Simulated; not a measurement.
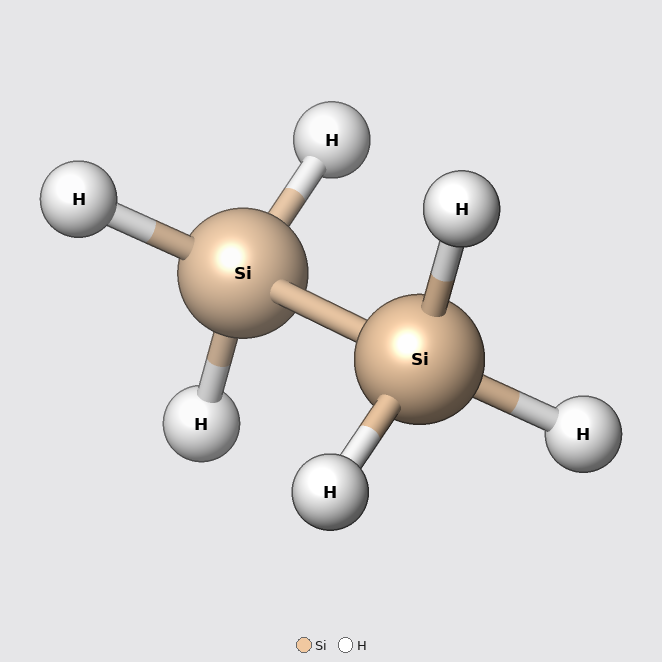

Computed geometry: PBE0-D4/def2-TZVP optimisation. Level of theory: RHF-CCSD(T), frozen core/def2-TZVPP.

What does the calculation give?

The species is Si2H6.
- T1 diagnostic: 0.013

Timing: the CCSD(T)/def2-TZVPP run behind this (8 atoms in its input) took 4.9 s (wall time) on 4 threads of Intel Xeon Platinum 8175M. The host was shared, so the time is rough. The program was a development build.
